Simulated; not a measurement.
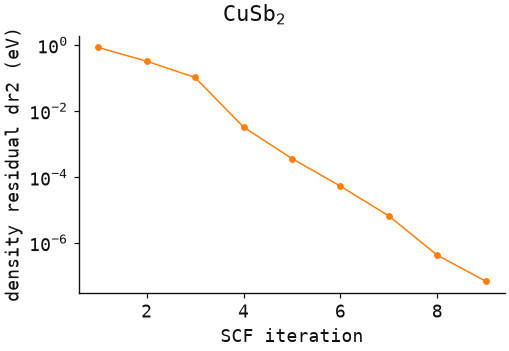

The plot shows the SCF iterations of a calculation: density residual dr2.

CuSb2 (3 atoms in the cell), run with an electronic-structure code.

```
crystal:
  lattice:
    - [4.031968963522, 2.886755491798e-11, 0.0]
    - [-2.015984481786, 3.491787549666, 0.0]
    - [0.0, 0.0, 4.9605841529]
  atoms:
    - { symbol: Cu, position: [0.0, 0.0, 0.0] }
    - { symbol: Sb, position: [0.3333333333333, 0.6666666666667, 0.2588614725] }
    - { symbol: Sb, position: [0.6666666666667, 0.3333333333333, 0.7411385275] }
basis:
  ecutwfc: 420
  ecutrho_ratio: 4
kpoints:
  mp_grid: { grid: [10, 10, 8] }
hamiltonian:
  xc: pbe
  hubbard: { sites: [{ species: Cu, l: d, u_eff: 40.0 }] }
scf:
  occupations: { method: gaussian, width: 0.05 }
  max_iter: 100
output:
  forces: true
  stress: true
```

Run as:
```bash
dft run input.yaml --threads 2 --pin off --max-ram 2662MiB --backend cpu --events-out ev --progress --plain --runs-dir out
```

### How did this run end?

It converged, after 9 iterations. The residual falls at every step.

### Is anything amiss with this input?

The input holds a fault (an enormous or negative U). The SCF closed all the same, which doesn't make the results meaningful for the real system.

Time and hardware: the run behind this (3 atoms in its input) took 6.2 s on 2 threads of Arm Neoverse V2, with a peak memory of 0.54 GiB. The host was shared with other jobs. The program was a development build.
